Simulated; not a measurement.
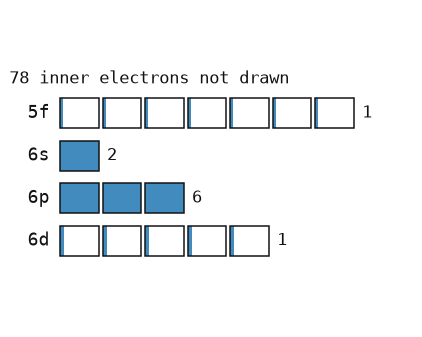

**Figure 1.** The outer shells as the input fills them: a box for each of the 2l + 1 orbitals, shaded by the share of the shell that is filled, with the electron count at the right.

**Th²⁺: atomic calculation**

System: Th²⁺ (Z = 90, 88 electrons) in the configuration [Rn] 5f1 6d1 (high spin).
Method: scalar-relativistic Kohn-Sham, PBEsol, spin-polarised, spherical densities, finite nucleus (the in-house radial solver).

## Input
```
Z 90
configuration [Rn] 5f1 6d1
relativity scalar-relativistic
functional pbe_sol,pbe_sol
spin polarised
nucleus finite rms 5.7848 fm
c 137.035999084
threshold 1e-13
max_iterations 63
```

Energies in input and log are in hartree, lengths in bohr (the nuclear radius in fm).

The run was one of a batch that the task file lists, launched with:
```bash
python <driver script> task.json out
```

## Output
```
1s      1   1.0000       -4038.13247324
2s      1   1.0000        -749.17691879
2p      1   3.0000        -627.56199440
3s      1   1.0000        -187.99969217
3p      1   3.0000        -154.02306968
3d      1   5.0000        -123.41614273
4s      1   1.0000         -47.47851358
4p      1   3.0000         -36.36204164
4d      1   5.0000         -24.79725102
4f      1   7.0000         -12.41149965
5s      1   1.0000         -10.70402491
5p      1   3.0000          -7.31606773
5d      1   5.0000          -3.66588867
5f      1   1.0000          -0.51729627
6s      1   1.0000          -2.06833310
6p      1   3.0000          -1.26392402
6d      1   1.0000          -0.52000819
1s      2   1.0000       -4038.13258318
2s      2   1.0000        -749.17635306
2p      2   3.0000        -627.56153795
3s      2   1.0000        -187.99707721
3p      2   3.0000        -154.02036553
3d      2   5.0000        -123.41383837
4s      2   1.0000         -47.47637143
4p      2   3.0000         -36.36016141
4d      2   5.0000         -24.79518392
4f      2   7.0000         -12.40854890
5s      2   1.0000         -10.69393022
5p      2   3.0000          -7.30283851
5d      2   5.0000          -3.64856190
5f      2   0.0000          -0.48878547
6s      2   1.0000          -2.04030556
6p      2   3.0000          -1.23109190
6d      2   0.0000          -0.48282941
Etot -26426.26530804906
Ekin 30765.13342229784
Encl -66589.33002067594
Eh 9844.609010382002
Exc -446.677720052956
err 6.439072270556222e-13
it 25
```

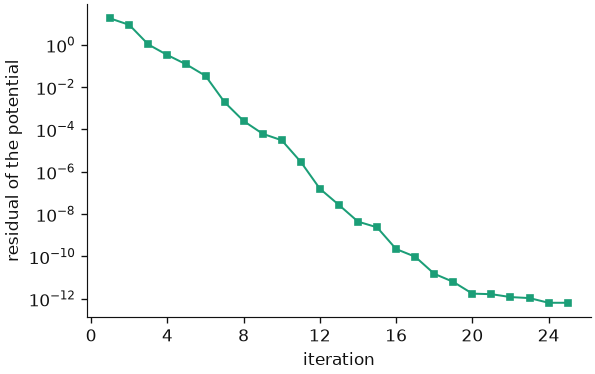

**Figure 2.** Convergence: residual of the potential against the iteration. The residual falls almost steadily, with no more than small rises or pauses. It goes from 18 to 6.4×10⁻¹³ in 25 steps.

## What the run reported

- outcome: converged
- total energy: −26426.2653 hartree
- kinetic energy: 30765.1334 hartree
- electron–nucleus energy: −66589.3300 hartree
- Hartree energy: 9844.6090 hartree
- exchange–correlation energy: −446.677720 hartree
- radius at density 0.001 e/bohr³: 4.12 bohr
- SCF iterations: 25
- hardware: 1 thread of Intel Xeon, 163 GiB of memory available, shared host
- wall time: 0.53 s

## What is odd here

A numerical setting was moved from its usual value: convergence threshold tolx = 1e-13. The program ran to the end, and its total energy equals that of the same run with the usual input (−26426.26531 hartree) within 10⁻⁵ hartree, so the oddity leaves no trace in it.
